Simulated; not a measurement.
# Molecular dynamics of GeSiH6O (part 1 of 3)

- system: GeSiH6O
- method: RKS PBE0-D4/def2-SVP

It belongs to a series of runs on one base structure; here: dynamics from the highest image of the converged band. Figures and captions count atoms from 1; the log counts them from 0 in places.

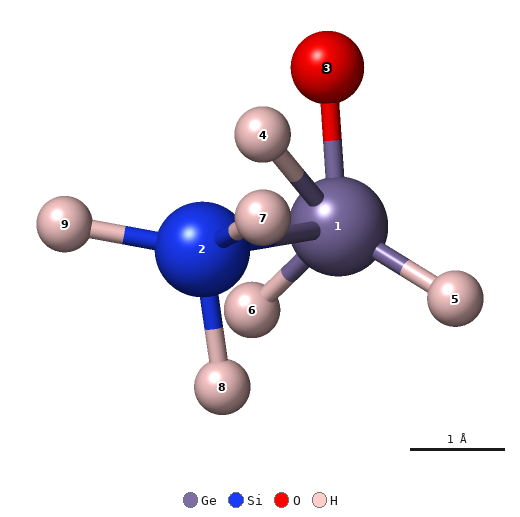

**Figure 1.** The starting structure (ball-and-stick view, seen at a tilt; atoms are numbered from 1 in the order of the input). Sticks mark near contacts. Bond lengths as drawn: Ge–H 1.55 to 1.75 Å, Ge–O 1.70 Å, Ge–Si 2.76 Å and H–Si 1.49 to 1.50 Å.

### Input
```yaml
crystal:
  periodic: [false, false, false]
  atoms:
    - { symbol: Ge, position_ang: [-1.142769, 0.873249, -0.332354] }
    - { symbol: Si, position_ang: [1.013107, -0.762267, 0.217163] }
    - { symbol: O, position_ang: [-1.584782, 0.946581, 1.302739] }
    - { symbol: H, position_ang: [-0.340016, 0.095077, 1.011803] }
    - { symbol: H, position_ang: [-0.329742, 1.985238, -1.035469] }
    - { symbol: H, position_ang: [-1.828078, -0.070672, -1.347649] }
    - { symbol: H, position_ang: [2.233266, -0.1842, 0.851236] }
    - { symbol: H, position_ang: [1.174315, -0.696143, -1.274784] }
    - { symbol: H, position_ang: [0.804697, -2.186866, 0.607415] }
basis:
  gaussian: { orbitals: def2-SVP }
hamiltonian:
  xc: pbe0
  dispersion: d4
md:
  timestep: 0.5
  n_steps: 200
  ensemble: nve
  temperature: 100.0
  initial_velocities: maxwell_boltzmann
  seed: 10826
```

Machine: 2 threads of Intel Xeon @ 2.90GHz (Ice Lake), 16 GiB of memory available, shared host.

Launch command:
```bash
dft run input.yaml --threads 2 --pin off --max-ram 3072MiB --backend cpu --events-out ev --progress --plain --runs-dir out
```

### The program's output
```
Engine: dft, x86_64-unknown-linux-gnu
Functional definition: PBE0
  parameter a = 0.25
  parameter kappa = 0.804
  parameter beta = 0.06672455060314922
  exchange = (1 - a)*pbe_x(kappa = kappa, mu = beta*pi^2/3) + a*exact_x
  correlation = pbe_c(beta = beta)
986 factors; integrals over basis functions are off by at most 2.9e-4 eV
mean field evaluation 1: about -66506.0916 eV, gradient 6.1e1 eV
mean field evaluation 2: about -66389.5836 eV, gradient 1.8e2 eV
mean field evaluation 4: about -66513.0880 eV, gradient 1.2e1 eV
mean field evaluation 8: about -66513.3144 eV, gradient 1.7e-1 eV
mean field -66513.31446388 eV, -2444.3192222038 hartree, gradient 3.7e-5 eV, S^2 0.000000; 0 other end points of the search recorded, 0 dependent functions left out
the calculation of the forces begins
reference -66513.31449112 eV, -2444.3192232046 hartree; 30, 30 occupied and 64, 64 virtual orbitals, 986 factors
md step     0: t =     0.00 fs  T =   100.0 K  F+E_penalty+E_count = -66513.45326138 eV  E_kin = 0.090482 eV  conserved = -66513.36277938 eV  (25 SCF iters)
these checks for a lower state are left out or cut short: starts, cluster_reference, orbital_swaps, neighbouring_geometries, increment
986 factors; integrals over basis functions are off by at most 2.9e-4 eV
mean field evaluation 16: about -66513.3042 eV, gradient 4.6e-1 eV
mean field -66513.31387090 eV, -2444.3192004122 hartree, gradient 1.0e-5 eV, S^2 0.000000; 0 other end points of the search recorded, 0 dependent functions left out
the calculation of the forces begins
reference -66513.31389812 eV, -2444.3192014124 hartree; 30, 30 occupied and 64, 64 virtual orbitals, 986 factors
md step     1: t =     0.50 fs  T =    99.5 K  F+E_penalty+E_count = -66513.45278386 eV  E_kin = 0.090013 eV  conserved = -66513.36277130 eV  (26 SCF iters)
[... from here on the SCF iterations and repeated set-up lines of each step are left out, up to the last step ...]
md step     2: t =     1.00 fs  T =    98.1 K  F+E_penalty+E_count = -66513.45147999 eV  E_kin = 0.088729 eV  conserved = -66513.36275117 eV  (26 SCF iters)
md step     3: t =     1.50 fs  T =    96.1 K  F+E_penalty+E_count = -66513.44967589 eV  E_kin = 0.086957 eV  conserved = -66513.36271928 eV  (26 SCF iters)
md step     4: t =     2.00 fs  T =    94.2 K  F+E_penalty+E_count = -66513.44787487 eV  E_kin = 0.085195 eV  conserved = -66513.36267994 eV  (26 SCF iters)
md step     5: t =     2.50 fs  T =    92.9 K  F+E_penalty+E_count = -66513.44670539 eV  E_kin = 0.084070 eV  conserved = -66513.36263585 eV  (26 SCF iters)
md step     6: t =     3.00 fs  T =    93.1 K  F+E_penalty+E_count = -66513.44686851 eV  E_kin = 0.084277 eV  conserved = -66513.36259110 eV  (26 SCF iters)
md step     7: t =     3.50 fs  T =    95.6 K  F+E_penalty+E_count = -66513.44908076 eV  E_kin = 0.086532 eV  conserved = -66513.36254872 eV  (25 SCF iters)
md step     8: t =     4.00 fs  T =   101.1 K  F+E_penalty+E_count = -66513.45402944 eV  E_kin = 0.091519 eV  conserved = -66513.36251078 eV  (30 SCF iters)
md step     9: t =     4.50 fs  T =   110.4 K  F+E_penalty+E_count = -66513.46234304 eV  E_kin = 0.099864 eV  conserved = -66513.36247875 eV  (30 SCF iters)
md step    10: t =     5.00 fs  T =   123.9 K  F+E_penalty+E_count = -66513.47457447 eV  E_kin = 0.112120 eV  conserved = -66513.36245407 eV  (30 SCF iters)
md step    11: t =     5.50 fs  T =   142.3 K  F+E_penalty+E_count = -66513.49118500 eV  E_kin = 0.128746 eV  conserved = -66513.36243917 eV  (30 SCF iters)
md step    12: t =     6.00 fs  T =   165.9 K  F+E_penalty+E_count = -66513.51250864 eV  E_kin = 0.150069 eV  conserved = -66513.36243973 eV  (30 SCF iters)
md step    13: t =     6.50 fs  T =   194.7 K  F+E_penalty+E_count = -66513.53867135 eV  E_kin = 0.176203 eV  conserved = -66513.36246882 eV  (29 SCF iters)
md step    14: t =     7.00 fs  T =   228.7 K  F+E_penalty+E_count = -66513.56943019 eV  E_kin = 0.206888 eV  conserved = -66513.36254257 eV  (29 SCF iters)
md step    15: t =     7.50 fs  T =   266.6 K  F+E_penalty+E_count = -66513.60393963 eV  E_kin = 0.241258 eV  conserved = -66513.36268207 eV  (26 SCF iters)
md step    16: t =     8.00 fs  T =   306.7 K  F+E_penalty+E_count = -66513.64045870 eV  E_kin = 0.277552 eV  conserved = -66513.36290699 eV  (27 SCF iters)
md step    17: t =     8.50 fs  T =   345.8 K  F+E_penalty+E_count = -66513.67609004 eV  E_kin = 0.312865 eV  conserved = -66513.36322466 eV  (26 SCF iters)
md step    18: t =     9.00 fs  T =   379.2 K  F+E_penalty+E_count = -66513.70671439 eV  E_kin = 0.343101 eV  conserved = -66513.36361329 eV  (28 SCF iters)
md step    19: t =     9.50 fs  T =   401.6 K  F+E_penalty+E_count = -66513.72735828 eV  E_kin = 0.363352 eV  conserved = -66513.36400579 eV  (26 SCF iters)
md step    20: t =    10.00 fs  T =   407.8 K  F+E_penalty+E_count = -66513.73323158 eV  E_kin = 0.368947 eV  conserved = -66513.36428478 eV  (26 SCF iters)
md step    21: t =    10.50 fs  T =   394.8 K  F+E_penalty+E_count = -66513.72149386 eV  E_kin = 0.357192 eV  conserved = -66513.36430137 eV  (26 SCF iters)
md step    22: t =    11.00 fs  T =   364.1 K  F+E_penalty+E_count = -66513.69340177 eV  E_kin = 0.329463 eV  conserved = -66513.36393878 eV  (27 SCF iters)
md step    23: t =    11.50 fs  T =   323.5 K  F+E_penalty+E_count = -66513.65587558 eV  E_kin = 0.292667 eV  conserved = -66513.36320831 eV  (26 SCF iters)
md step    24: t =    12.00 fs  T =   286.0 K  F+E_penalty+E_count = -66513.62109439 eV  E_kin = 0.258774 eV  conserved = -66513.36232034 eV  (26 SCF iters)
md step    25: t =    12.50 fs  T =   266.9 K  F+E_penalty+E_count = -66513.60317752 eV  E_kin = 0.241538 eV  conserved = -66513.36163924 eV  (26 SCF iters)
md step    26: t =    13.00 fs  T =   277.6 K  F+E_penalty+E_count = -66513.61270882 eV  E_kin = 0.251210 eV  conserved = -66513.36149881 eV  (24 SCF iters)
md step    27: t =    13.50 fs  T =   320.3 K  F+E_penalty+E_count = -66513.65183800 eV  E_kin = 0.289853 eV  conserved = -66513.36198454 eV  (26 SCF iters)
md step    28: t =    14.00 fs  T =   387.0 K  F+E_penalty+E_count = -66513.71304005 eV  E_kin = 0.350166 eV  conserved = -66513.36287424 eV  (26 SCF iters)
md step    29: t =    14.50 fs  T =   462.6 K  F+E_penalty+E_count = -66513.78238544 eV  E_kin = 0.418597 eV  conserved = -66513.36378830 eV  (25 SCF iters)
md step    30: t =    15.00 fs  T =   531.4 K  F+E_penalty+E_count = -66513.84519153 eV  E_kin = 0.480777 eV  conserved = -66513.36441419 eV  (25 SCF iters, 3 dispersion substeps)
md step    31: t =    15.50 fs  T =   581.5 K  F+E_penalty+E_count = -66513.89082743 eV  E_kin = 0.526197 eV  conserved = -66513.36463005 eV  (25 SCF iters, 3 dispersion substeps)
md step    32: t =    16.00 fs  T =   608.2 K  F+E_penalty+E_count = -66513.91477856 eV  E_kin = 0.550290 eV  conserved = -66513.36448903 eV  (25 SCF iters, 3 dispersion substeps)
md step    33: t =    16.50 fs  T =   612.2 K  F+E_penalty+E_count = -66513.91809290 eV  E_kin = 0.553967 eV  conserved = -66513.36412567 eV  (26 SCF iters, 3 dispersion substeps)
md step    34: t =    17.00 fs  T =   598.8 K  F+E_penalty+E_count = -66513.90547974 eV  E_kin = 0.541802 eV  conserved = -66513.36367747 eV  (26 SCF iters, 3 dispersion substeps)
md step    35: t =    17.50 fs  T =   574.7 K  F+E_penalty+E_count = -66513.88325858 eV  E_kin = 0.520015 eV  conserved = -66513.36324308 eV  (26 SCF iters, 3 dispersion substeps)
md step    36: t =    18.00 fs  T =   547.0 K  F+E_penalty+E_count = -66513.85780802 eV  E_kin = 0.494931 eV  conserved = -66513.36287680 eV  (26 SCF iters, 3 dispersion substeps)
md step    37: t =    18.50 fs  T =   521.7 K  F+E_penalty+E_count = -66513.83465730 eV  E_kin = 0.472058 eV  conserved = -66513.36259927 eV  (26 SCF iters, 3 dispersion substeps)
md step    38: t =    19.00 fs  T =   503.6 K  F+E_penalty+E_count = -66513.81809675 eV  E_kin = 0.455688 eV  conserved = -66513.36240905 eV  (26 SCF iters, 3 dispersion substeps)
md step    39: t =    19.50 fs  T =   496.0 K  F+E_penalty+E_count = -66513.81111990 eV  E_kin = 0.448823 eV  conserved = -66513.36229719 eV  (26 SCF iters, 3 dispersion substeps)
md step    40: t =    20.00 fs  T =   500.9 K  F+E_penalty+E_count = -66513.81552135 eV  E_kin = 0.453270 eV  conserved = -66513.36225178 eV  (26 SCF iters, 3 dispersion substeps)
md step    41: t =    20.50 fs  T =   519.2 K  F+E_penalty+E_count = -66513.83204909 eV  E_kin = 0.469786 eV  conserved = -66513.36226336 eV  (26 SCF iters, 3 dispersion substeps)
md step    42: t =    21.00 fs  T =   550.6 K  F+E_penalty+E_count = -66513.86053994 eV  E_kin = 0.498213 eV  conserved = -66513.36232665 eV  (26 SCF iters, 3 dispersion substeps)
md step    43: t =    21.50 fs  T =   594.1 K  F+E_penalty+E_count = -66513.90000837 eV  E_kin = 0.537567 eV  conserved = -66513.36244180 eV  (26 SCF iters, 3 dispersion substeps)
md step    44: t =    22.00 fs  T =   647.7 K  F+E_penalty+E_count = -66513.94867714 eV  E_kin = 0.586065 eV  conserved = -66513.36261204 eV  (26 SCF iters, 3 dispersion substeps)
md step    45: t =    22.50 fs  T =   708.5 K  F+E_penalty+E_count = -66514.00395081 eV  E_kin = 0.641109 eV  conserved = -66513.36284216 eV  (26 SCF iters, 3 dispersion substeps)
md step    46: t =    23.00 fs  T =   772.7 K  F+E_penalty+E_count = -66514.06230009 eV  E_kin = 0.699164 eV  conserved = -66513.36313629 eV  (25 SCF iters, 3 dispersion substeps)
md step    47: t =    23.50 fs  T =   835.1 K  F+E_penalty+E_count = -66514.11908182 eV  E_kin = 0.755599 eV  conserved = -66513.36348302 eV  (25 SCF iters, 3 dispersion substeps)
md step    48: t =    24.00 fs  T =   889.6 K  F+E_penalty+E_count = -66514.16873839 eV  E_kin = 0.804895 eV  conserved = -66513.36384378 eV  (25 SCF iters, 3 dispersion substeps)
md step    49: t =    24.50 fs  T =   930.1 K  F+E_penalty+E_count = -66514.20575748 eV  E_kin = 0.841606 eV  conserved = -66513.36415100 eV  (25 SCF iters, 3 dispersion substeps)
md step    50: t =    25.00 fs  T =   952.2 K  F+E_penalty+E_count = -66514.22587803 eV  E_kin = 0.861560 eV  conserved = -66513.36431834 eV  (25 SCF iters, 3 dispersion substeps)
md step    51: t =    25.50 fs  T =   953.8 K  F+E_penalty+E_count = -66514.22725268 eV  E_kin = 0.863001 eV  conserved = -66513.36425123 eV  (25 SCF iters, 3 dispersion substeps)
md step    52: t =    26.00 fs  T =   937.0 K  F+E_penalty+E_count = -66514.21169108 eV  E_kin = 0.847802 eV  conserved = -66513.36388901 eV  (25 SCF iters, 3 dispersion substeps)
md step    53: t =    26.50 fs  T =   908.7 K  F+E_penalty+E_count = -66514.18544038 eV  E_kin = 0.822178 eV  conserved = -66513.36326189 eV  (26 SCF iters, 3 dispersion substeps)
md step    54: t =    27.00 fs  T =   879.8 K  F+E_penalty+E_count = -66514.15858963 eV  E_kin = 0.796059 eV  conserved = -66513.36253063 eV  (26 SCF iters, 3 dispersion substeps)
md step    55: t =    27.50 fs  T =   862.7 K  F+E_penalty+E_count = -66514.14256188 eV  E_kin = 0.780609 eV  conserved = -66513.36195275 eV  (26 SCF iters, 3 dispersion substeps)
md step    56: t =    28.00 fs  T =   867.0 K  F+E_penalty+E_count = -66514.14624841 eV  E_kin = 0.784484 eV  conserved = -66513.36176446 eV  (26 SCF iters, 3 dispersion substeps)
md step    57: t =    28.50 fs  T =   895.7 K  F+E_penalty+E_count = -66514.17251903 eV  E_kin = 0.810474 eV  conserved = -66513.36204494 eV  (26 SCF iters, 3 dispersion substeps)
md step    58: t =    29.00 fs  T =   944.3 K  F+E_penalty+E_count = -66514.21705613 eV  E_kin = 0.854389 eV  conserved = -66513.36266730 eV  (26 SCF iters, 3 dispersion substeps)
md step    59: t =    29.50 fs  T =  1002.2 K  F+E_penalty+E_count = -66514.27021162 eV  E_kin = 0.906833 eV  conserved = -66513.36337890 eV  (26 SCF iters, 3 dispersion substeps)
md step    60: t =    30.00 fs  T =  1057.5 K  F+E_penalty+E_count = -66514.32075626 eV  E_kin = 0.956816 eV  conserved = -66513.36394032 eV  (26 SCF iters, 3 dispersion substeps)
md step    61: t =    30.50 fs  T =  1100.0 K  F+E_penalty+E_count = -66514.35950511 eV  E_kin = 0.995279 eV  conserved = -66513.36422596 eV  (26 SCF iters, 3 dispersion substeps)
md step    62: t =    31.00 fs  T =  1124.1 K  F+E_penalty+E_count = -66514.38134782 eV  E_kin = 1.017115 eV  conserved = -66513.36423233 eV  (26 SCF iters, 3 dispersion substeps)
md step    63: t =    31.50 fs  T =  1128.9 K  F+E_penalty+E_count = -66514.38546037 eV  E_kin = 1.021428 eV  conserved = -66513.36403283 eV  (26 SCF iters, 3 dispersion substeps)
md step    64: t =    32.00 fs  T =  1116.9 K  F+E_penalty+E_count = -66514.37432013 eV  E_kin = 1.010600 eV  conserved = -66513.36371976 eV  (26 SCF iters, 3 dispersion substeps)
md step    65: t =    32.50 fs  T =  1093.0 K  F+E_penalty+E_count = -66514.35233214 eV  E_kin = 0.988958 eV  conserved = -66513.36337455 eV  (26 SCF iters, 3 dispersion substeps)
md step    66: t =    33.00 fs  T =  1062.7 K  F+E_penalty+E_count = -66514.32459340 eV  E_kin = 0.961543 eV  conserved = -66513.36305020 eV  (26 SCF iters, 3 dispersion substeps)
md step    67: t =    33.50 fs  T =  1031.4 K  F+E_penalty+E_count = -66514.29603051 eV  E_kin = 0.933255 eV  conserved = -66513.36277598 eV  (26 SCF iters, 3 dispersion substeps)
md step    68: t =    34.00 fs  T =  1003.9 K  F+E_penalty+E_count = -66514.27089198 eV  E_kin = 0.908328 eV  conserved = -66513.36256428 eV  (26 SCF iters, 3 dispersion substeps)
md step    69: t =    34.50 fs  T =   983.7 K  F+E_penalty+E_count = -66514.25250431 eV  E_kin = 0.890086 eV  conserved = -66513.36241852 eV  (26 SCF iters, 3 dispersion substeps)
md step    70: t =    35.00 fs  T =   973.5 K  F+E_penalty+E_count = -66514.24318616 eV  E_kin = 0.880850 eV  conserved = -66513.36233619 eV  (25 SCF iters, 3 dispersion substeps)
md step    71: t =    35.50 fs  T =   974.7 K  F+E_penalty+E_count = -66514.24425052 eV  E_kin = 0.881935 eV  conserved = -66513.36231541 eV  (26 SCF iters, 3 dispersion substeps)
md step    72: t =    36.00 fs  T =   987.7 K  F+E_penalty+E_count = -66514.25602991 eV  E_kin = 0.893675 eV  conserved = -66513.36235473 eV  (26 SCF iters, 3 dispersion substeps)
md step    73: t =    36.50 fs  T =  1011.7 K  F+E_penalty+E_count = -66514.27789812 eV  E_kin = 0.915444 eV  conserved = -66513.36245438 eV  (26 SCF iters, 3 dispersion substeps)
md step    74: t =    37.00 fs  T =  1045.1 K  F+E_penalty+E_count = -66514.30827174 eV  E_kin = 0.945656 eV  conserved = -66513.36261570 eV  (26 SCF iters, 3 dispersion substeps)
md step    75: t =    37.50 fs  T =  1085.0 K  F+E_penalty+E_count = -66514.34460230 eV  E_kin = 0.981763 eV  conserved = -66513.36283936 eV  (26 SCF iters, 3 dispersion substeps)
md step    76: t =    38.00 fs  T =  1127.6 K  F+E_penalty+E_count = -66514.38339262 eV  E_kin = 1.020271 eV  conserved = -66513.36312164 eV  (26 SCF iters, 3 dispersion substeps)
md step    77: t =    38.50 fs  T =  1168.0 K  F+E_penalty+E_count = -66514.42029654 eV  E_kin = 1.056848 eV  conserved = -66513.36344874 eV  (26 SCF iters, 3 dispersion substeps)
md step    78: t =    39.00 fs  T =  1200.9 K  F+E_penalty+E_count = -66514.45038718 eV  E_kin = 1.086597 eV  conserved = -66513.36379001 eV  (26 SCF iters, 3 dispersion substeps)
md step    79: t =    39.50 fs  T =  1220.8 K  F+E_penalty+E_count = -66514.46869584 eV  E_kin = 1.104608 eV  conserved = -66513.36408742 eV  (26 SCF iters, 3 dispersion substeps)
md step    80: t =    40.00 fs  T =  1223.3 K  F+E_penalty+E_count = -66514.47112863 eV  E_kin = 1.106869 eV  conserved = -66513.36425967 eV  (26 SCF iters, 3 dispersion substeps)
md step    81: t =    40.50 fs  T =  1206.3 K  F+E_penalty+E_count = -66514.45573041 eV  E_kin = 1.091518 eV  conserved = -66513.36421248 eV  (25 SCF iters, 3 dispersion substeps)
md step    82: t =    41.00 fs  T =  1171.7 K  F+E_penalty+E_count = -66514.42405878 eV  E_kin = 1.060180 eV  conserved = -66513.36387832 eV  (26 SCF iters, 3 dispersion substeps)
md step    83: t =    41.50 fs  T =  1126.0 K  F+E_penalty+E_count = -66514.38207199 eV  E_kin = 1.018798 eV  conserved = -66513.36327372 eV  (28 SCF iters, 3 dispersion substeps)
md step    84: t =    42.00 fs  T =  1080.0 K  F+E_penalty+E_count = -66514.33970963 eV  E_kin = 0.977168 eV  conserved = -66513.36254205 eV  (28 SCF iters, 3 dispersion substeps)
md step    85: t =    42.50 fs  T =  1046.2 K  F+E_penalty+E_count = -66514.30859514 eV  E_kin = 0.946664 eV  conserved = -66513.36193160 eV  (28 SCF iters, 3 dispersion substeps)
md step    86: t =    43.00 fs  T =  1035.1 K  F+E_penalty+E_count = -66514.29824739 eV  E_kin = 0.936558 eV  conserved = -66513.36168967 eV  (29 SCF iters, 3 dispersion substeps)
md step    87: t =    43.50 fs  T =  1050.5 K  F+E_penalty+E_count = -66514.31239790 eV  E_kin = 0.950476 eV  conserved = -66513.36192174 eV  (29 SCF iters, 3 dispersion substeps)
md step    88: t =    44.00 fs  T =  1088.5 K  F+E_penalty+E_count = -66514.34743095 eV  E_kin = 0.984904 eV  conserved = -66513.36252677 eV  (29 SCF iters, 3 dispersion substeps)
```

The PBE0-D4/def2-SVP dynamics run behind this (9 atoms in its input) took 7.1 min (wall time) on 2 threads of Intel Xeon Platinum 8375C (Ice Lake). The machine was shared, and the program was a development build.
